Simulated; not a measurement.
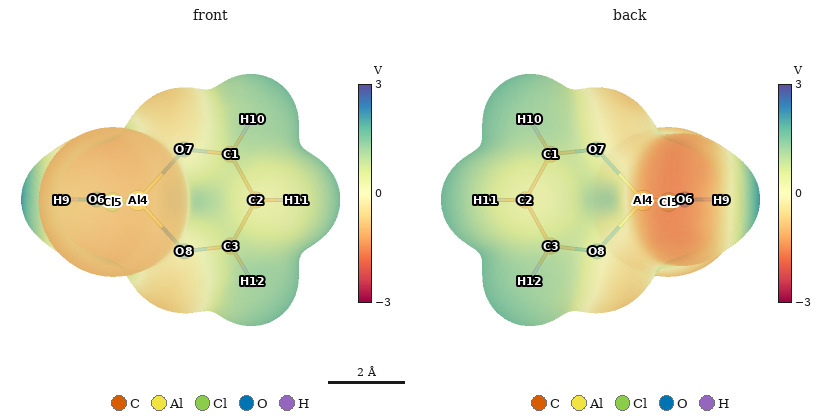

*C3H4AlClO3 (SMILES [OH][Al-]1([Cl])[O]C=CC=[O+]1). The molecular electrostatic potential painted on the density surface at 0.002 e/bohr³, seen from the front and from behind; the colour scale runs from red (negative) to blue (positive).*

Geometry: PBE0-D4/def2-SVP.

Level of theory: isolated molecule in a Gaussian basis; Kohn-Sham density functional theory, functional PBE0.

```
atom    x (Å)    y (Å)    z (Å)
   C  -0.1375   0.9816  -1.2589
   C   0.5520  -0.1720  -1.6369
   C   0.9003  -1.1433  -0.6966
  Al  -0.2894   0.2260   1.4196
  Cl   0.9872   1.2099   2.7829
   O  -1.7976  -0.3798   1.9119
   O  -0.5096   1.2651  -0.0802
   O   0.6425  -1.0941   0.5441
   H  -2.1565  -0.3226   2.7969
   H  -0.3894   1.7273  -2.0319
   H   0.8251  -0.3151  -2.6817
   H   1.4496  -2.0381  -1.0354
```

> Describe the electrostatic potential map.

The most negative region (about −1.6 V) lies over O6, the most positive (about +2.0 V) over H9. O6 is a likely acceptor of a hydrogen bond.

Time and hardware: the run behind this (12 atoms in its input) needed 13 s (wall time) on 2 threads of Arm Neoverse V1. Launch command: `dft run input.yaml --threads 2 --pin off --max-ram 6090MiB --events-out events.jsonl --progress --plain --runs-dir runs`. The host was shared, and the program was a development build.
